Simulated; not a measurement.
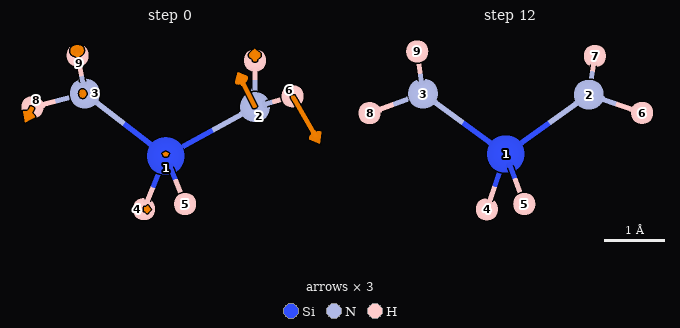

The structure of SiN2H6 before (left) and after (right) a relaxation, at one scale. The orange arrows give the displacements, magnified 3 times.

Style: ball-and-stick. Shown face on.

Level of theory: RKS PBE0-D4/def2-TZVP.

Input file:
```yaml
crystal:
  periodic: [false, false, false]
  atoms:
    - {symbol: Si, position_ang: [-1.053397, 1.824989, -0.636752]}
    - {symbol: N, position_ang: [0.427128, 1.707667, 0.248774]}
    - {symbol: N, position_ang: [-1.094762, 3.107807, -1.767605]}
    - {symbol: H, position_ang: [-1.252902, 0.608448, -1.464541]}
    - {symbol: H, position_ang: [-2.079251, 1.899934, 0.439190]}
    - {symbol: H, position_ang: [0.462673, 2.106356, 1.174219]}
    - {symbol: H, position_ang: [1.301165, 1.859372, -0.233490]}
    - {symbol: H, position_ang: [-1.458154, 2.959534, -2.693748]}
    - {symbol: H, position_ang: [-1.119635, 4.078289, -1.503436]}
basis:
  gaussian: {orbitals: def2-TZVP}
hamiltonian: {xc: pbe0, dispersion: d4}
relax: {f_tol: 0.005, max_steps: 200}
```

Launched with:
```bash
dft run in.yaml --threads 4 --pin off --events-out ev --progress --plain --max-ram 66560MiB --backend cpu
```

**Describe what moved and what it gained.**

The atom that moves furthest after the best rigid fit is H6 (0.39 Å). Largest moves by element: H 0.39 Å, N 0.30 Å, Si 0.04 Å. Some distances before and after: Si1–N2 1.729 → 1.711 Å, Si1–H4 1.485 → 1.493 Å, Si1–H5 1.489 → 1.493 Å. Bond angles that change, for instance: N2–Si1–H4 110.2° → 117.2°, N2–Si1–N3 114.2° → 108.5°, H4–Si1–H5 110.6° → 107.8°. Over 10 accepted moves (12 points after the start) the energy falls by 0.037 eV. Largest force component: 0.4 eV/Å at the start, 0.0022 eV/Å at the end. The line search rejected the trial steps at points 3, 7 of the run, counted from 0.

Run time: the PBE0-D4/def2-TZVP relaxation behind this (9 atoms in its input) needed 14 s of wall time on 4 threads of AMD EPYC 7R13. The host was shared, and the program was a development build.
